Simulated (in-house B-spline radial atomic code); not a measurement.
The U⁹⁺ ion; electrons: [Xe] 4f14 5d10 6s2 6p3 (high spin). Computed with an in-house B-spline radial code: non-relativistic OLYP, spin-polarised, spherical fractional occupations, point nucleus, basis-set limit.

Wanted: the radial probability densities P² of 6s up and 6p up.

6s up: outer maximum at 1.44 bohr, ⟨r⟩ = 1.49 bohr, 5 nodes, eigenvalue −143.4 eV; 6p up: outer maximum at 1.53 bohr, ⟨r⟩ = 1.59 bohr, 4 nodes, eigenvalue −126.1 eV.

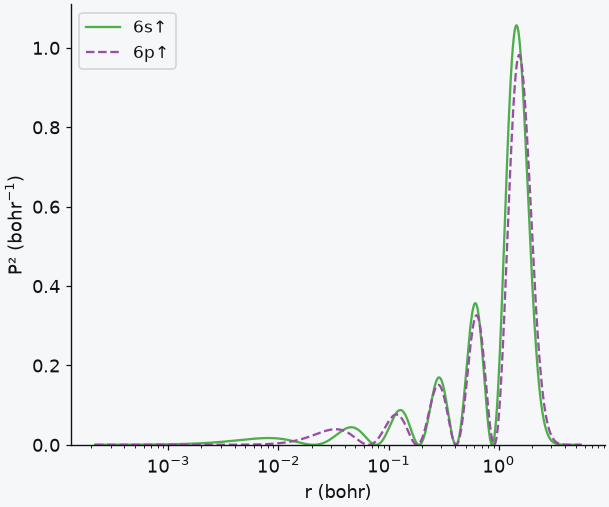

The run behind this took 0.17 s (wall time) on one thread (processor not recorded).
